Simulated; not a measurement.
CH5NaOSi2

Input

```
crystal:
  periodic: [false, false, false]
  atoms:
    - {symbol: C, position_ang: [-0.004250, 3.044805, 0.527879]}
    - {symbol: Na, position_ang: [-3.695435, 1.040202, -1.648069]}
    - {symbol: O, position_ang: [-2.279870, 2.585987, -1.296295]}
    - {symbol: Si, position_ang: [-1.530118, 2.060052, -0.003638]}
    - {symbol: Si, position_ang: [-2.564474, 0.496754, 1.395244]}
    - {symbol: H, position_ang: [-0.307960, 4.047266, 0.856502]}
    - {symbol: H, position_ang: [0.534517, 2.560424, 1.349237]}
    - {symbol: H, position_ang: [0.675848, 3.170158, -0.322789]}
    - {symbol: H, position_ang: [-1.534693, -0.609512, 1.236049]}
    - {symbol: H, position_ang: [-3.537836, -0.010089, 0.281428]}
basis:
  gaussian:
    orbitals: def2-TZVPD
hamiltonian:
  xc: {name: PBE0}
output:
  forces: true
  orbitals: {seedname: orbitals}
```

Run with:

```sh
dft run input.yaml --threads 2 --pin off --max-ram 4350MiB --events-out events.jsonl --progress --plain --runs-dir runs
```

Geometry: B3LYP/6-31G*.

Theory: isolated molecule in a Gaussian basis; Kohn-Sham density functional theory, functional PBE0.

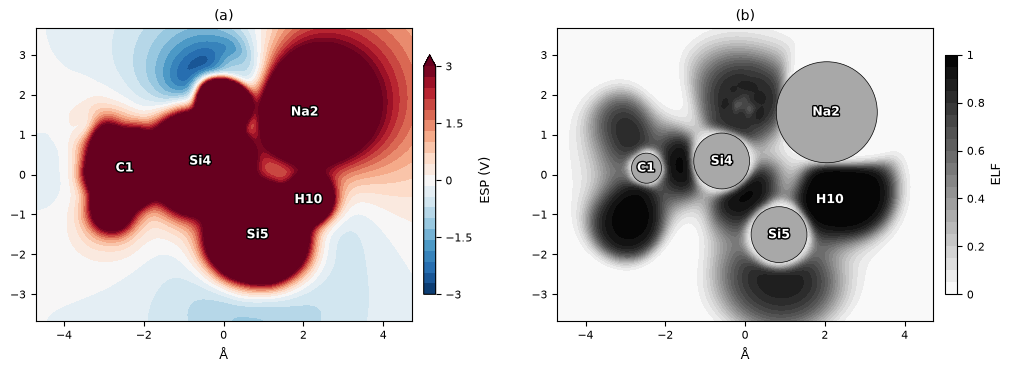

Figure 1. (a) electrostatic potential; (b) ELF on the plane of atoms Si4, Na2 and Si5. Grey discs cover the atomic cores in the ELF map.

**Describe what can be read from this map.**

Atoms in the plane: C, Na, Si and H. C–Si (1.89 Å): the ELF peaks at about 0.95 between the atoms: a shared electron pair. Si–Si (2.34 Å): the ELF peaks at about 0.95 between the atoms, as expected for a covalent bond. Na–Si (2.90 Å): the ELF is about 0.35 at the midpoint. Na–Si (3.29 Å): the ELF peaks at about 0.65 in the valence shell of Si, 1.2 Å from its nucleus, and is about 0.50 at the midpoint. In this plane, outside the dense part of the molecule, the potential is most negative (−2.5 V) near O3, which lies off the plane.

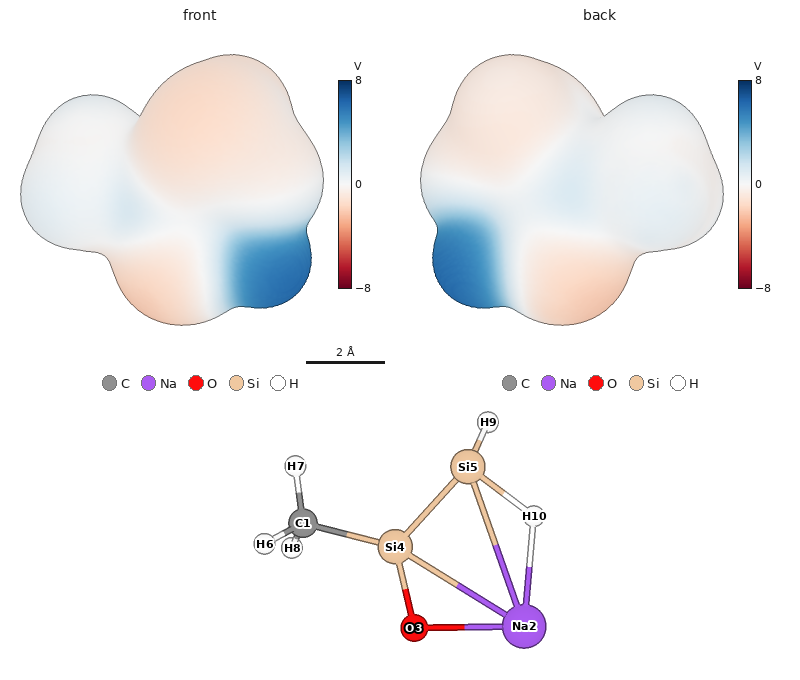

Figure 2. The electrostatic potential painted on the density surface at 0.002 e/bohr³, seen from the front and from behind; red is negative and blue positive. The bare structure is drawn below in the same view.

**Which sites attract a positive test charge, and which a negative one?**

A positive charge is drawn to the negative regions and a negative charge to the positive ones. The most negative region (about −2.0 V) lies over O3, the most positive (about +6.1 V) over Na2. O3 is a likely acceptor of a hydrogen bond.

**What dipole moment does the calculation give?**

Its dipole moment is 5.27 D.

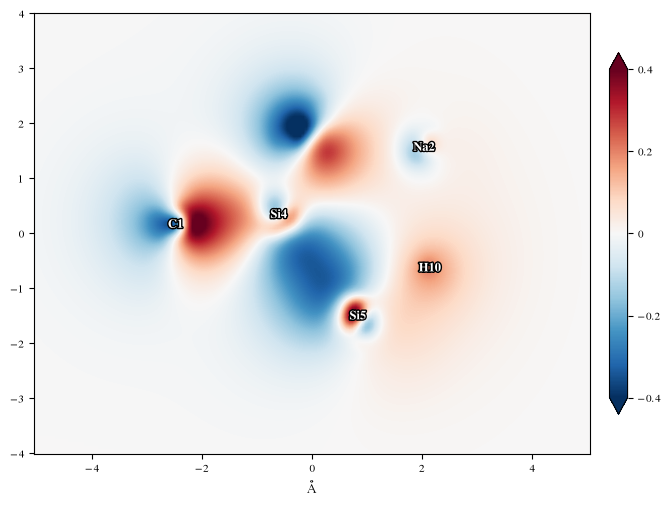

Figure 3. The HOMO−1 on the plane of atoms Na2, Si5 and Si4 (values in Å⁻³ᐟ²; the overall sign is arbitrary).

**Where does this orbital lie, and at what energy?**

Its weight (Hirshfeld) is mainly on Si5 (about 30 %), O3 (about 25 %), Si4 (about 20 %), C1 (about 10 %) and H9 (about 10 %). Its energy is −6.92 eV.

The run behind this (10 atoms in its input) needed 11 s of wall time on 2 threads of Arm Neoverse V2. The host was shared, and the program was a development build.
